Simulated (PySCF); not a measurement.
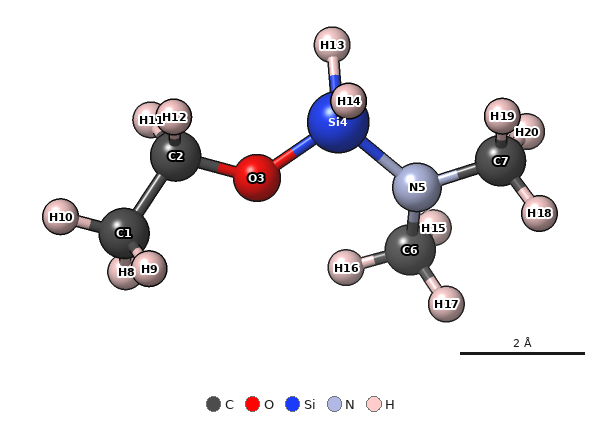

Fig. 1: The structure (ball-and-stick view, seen at a tilt; atoms are numbered from 1 in the order of the input).

Excited-state calculation of C4H13NOSi

System: C4H13NOSi, SMILES CCO[SiH2]N(C)C.
Method: TDDFT PBE0/def2-SVPD, vertical, gas phase, core orbitals frozen in the response (PySCF 2.14.0).

The geometry comes from this level: GFN2-xTB.

**The input**
```
{"job": {"kind": "uv", "xc": "PBE0", "basis": "def2-SVPD", "nstates": 6, "ntriplets": 2}, "charge": 0, "multiplicity": 1}
C      3.253388     0.372339    -0.374075
C      2.235174    -0.758547    -0.366746
O      0.944401    -0.230429    -0.321934
Si    -0.375217    -0.965412     0.257546
N     -1.567135     0.256661     0.154287
C     -1.584583     1.271613    -0.869754
C     -2.870124    -0.003308     0.699612
H      3.089261     1.014432    -1.235395
H      3.145951     0.970542     0.527030
H      4.260811    -0.032616    -0.416561
H      2.337797    -1.369470    -1.272996
H      2.404387    -1.412071     0.496867
H     -0.635208    -2.199985    -0.510226
H     -0.228489    -1.317291     1.674398
H     -2.230323     0.988635    -1.710893
H     -0.574273     1.426828    -1.234692
H     -1.960745     2.210920    -0.452329
H     -3.299432     0.917707     1.104439
H     -2.791319    -0.735111     1.498013
H     -3.559471    -0.394758    -0.059325
```

The first line tells a small driver script what to run in PySCF; the rest is the geometry in Å.

Run as:
```bash
OMP_NUM_THREADS=1 python <driver script> task.json out
```

**What the program printed**
```
coarse grid: 16176 points
cycle   1  E = -578.8290736244  dE =  6.348e-01  |g| = 6.879e-01  |ddm| = 5.952e+00
cycle   2  E = -578.6870916164  dE =  1.420e-01  |g| = 1.090e+00  |ddm| = 1.944e+00
cycle   3  E = -578.9257892003  dE = -2.387e-01  |g| = 9.430e-02  |ddm| = 1.182e+00
cycle   4  E = -578.9273217696  dE = -1.533e-03  |g| = 4.187e-02  |ddm| = 1.487e-01
cycle   5  E = -578.9277282568  dE = -4.065e-04  |g| = 9.561e-03  |ddm| = 5.813e-02
cycle   6  E = -578.9277451388  dE = -1.688e-05  |g| = 3.907e-03  |ddm| = 1.423e-02
cycle   7  E = -578.9277483105  dE = -3.172e-06  |g| = 3.566e-04  |ddm| = 4.638e-03
final grid: 148800 points
cycle   8  E = -579.0067150478  dE = -3.713e-05  |g| = 1.033e-02  |ddm| = 1.206e-01
cycle   9  E = -579.0066968763  dE =  1.817e-05  |g| = 1.407e-02  |ddm| = 2.623e-02
cycle  10  E = -579.0067386517  dE = -4.178e-05  |g| = 1.561e-03  |ddm| = 1.413e-02
cycle  11  E = -579.0067391735  dE = -5.217e-07  |g| = 1.672e-04  |ddm| = 1.724e-03
cycle  12  E = -579.0067391793  dE = -5.800e-09  |g| = 5.898e-05  |ddm| = 3.998e-04
cycle  13  E = -579.0067391800  dE = -7.485e-10  |g| = 2.043e-05  |ddm| = 1.153e-04
```

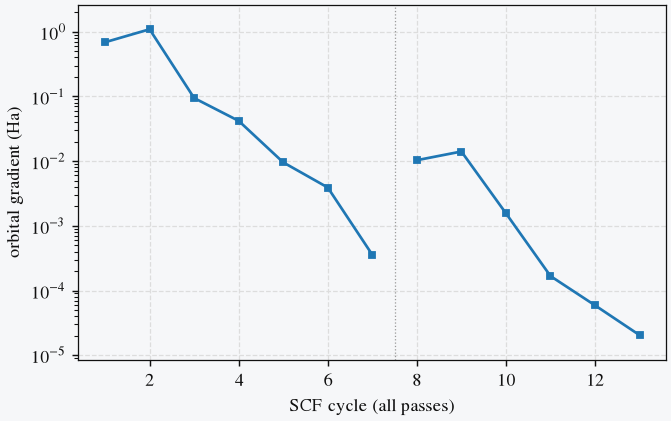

Fig. 2: Convergence of the self-consistent field: orbital gradient against the SCF cycle. The dotted line marks the change from a coarse to the final integration grid. The first 7 cycles use a coarse grid, the final grid takes over at cycle 8, and the field converges after 13 cycles in all.

```
converged SCF energy = -579.0067391800

Static polarisability (au): isotropic 88.253, principal 76.325 86.117 102.317

Singlet excitations
state   eV       nm        f      main configurations
  1   5.5548    223.2   0.01015   H->L 0.78, H->L+1 0.19
  2   5.7700    214.9   0.01692   H->L+1 0.76, H->L 0.15
  3   6.4447    192.4   0.02062   H->L+2 0.49, H->L+3 0.34, H->L+4 0.11
  4   6.6904    185.3   0.00533   H->L+4 0.56, H->L+3 0.36
  5   6.7963    182.4   0.00344   H->L+2 0.44, H->L+4 0.32, H->L+3 0.17
  6   7.1236    174.0   0.00349   H-1->L 0.94

Triplet excitations (Tamm-Dancoff, eV): 5.3478 5.6466
```

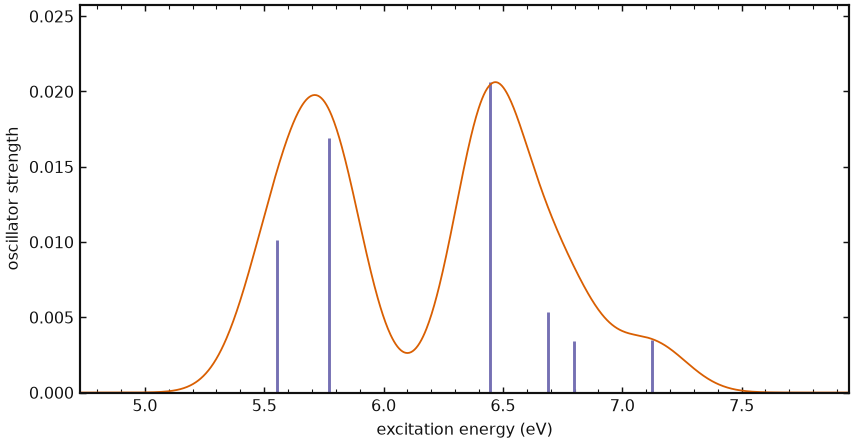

Fig. 3: Computed excitations as sticks (degenerate states added up, dark ones marked on the axis), with a Gaussian envelope of 0.35 eV full width at half maximum, scaled to the tallest. Of the 6 states the lowest lies at 5.55 eV (f = 0.010); the strongest line is at 6.44 eV, or 192 nm (f = 0.021).

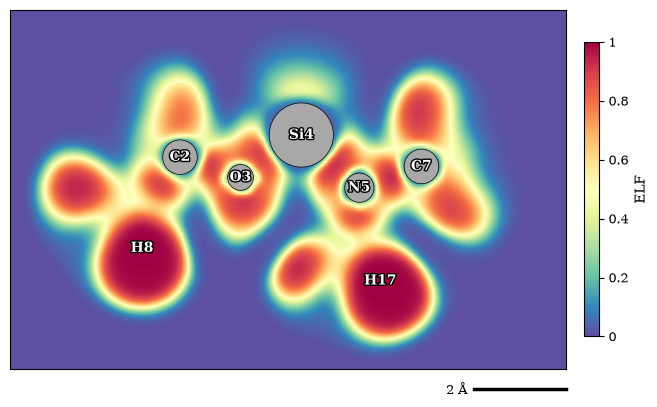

Fig. 4: Electron localisation function on the plane of atoms O3, Si4 and N5. Grey discs, where drawn, cover atomic cores. Atoms in the plane: C, O, Si, N and H. C–O (1.40 Å): the ELF peaks at about 0.90 between the atoms (a shared but strongly polarised pair). Si–O (1.62 Å): the ELF peaks at about 0.85 between the atoms (a polar covalent bond).

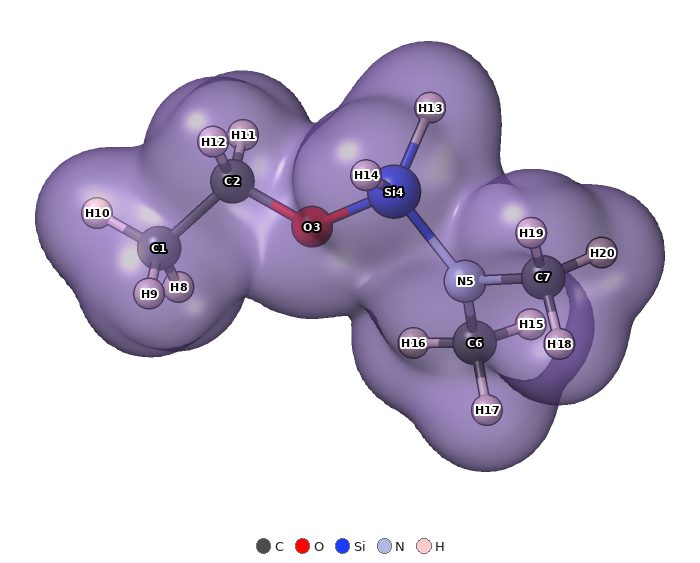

Fig. 5: Isosurface of the total electron density at 0.05 e/Å³ (purple), seen at an oblique angle. At this value the surface is in one piece. On the grid the lowest density along these lines, outside the cores, is 1.7 e/Å³ (C–O, 1.40 Å), 1.9 e/Å³ (C–N, 1.44 Å), 1.7 e/Å³ (C–C, 1.52 Å) and 1 e/Å³ (Si–O, 1.62 Å).

**Summary**

```json
{"quantity": "outcome", "value": "converged"}
{"quantity": "total energy", "value": "−579.006739 hartree"}
{"quantity": "HOMO", "value": "−6.22 eV"}
{"quantity": "LUMO", "value": "0.54 eV"}
{"quantity": "dipole moment", "value": "0.42 D"}
{"quantity": "mean polarisability", "value": "88.25 a.u."}
{"quantity": "lowest singlet excitation", "value": "5.55 eV"}
{"quantity": "hardware", "value": "1 CPU thread, shared host"}
{"quantity": "wall time", "value": "39 s"}
{"quantity": "peak memory", "value": "0.98 GiB"}
```

Hardware used: one thread of AMD EPYC 7R13. The machine was shared with other jobs.
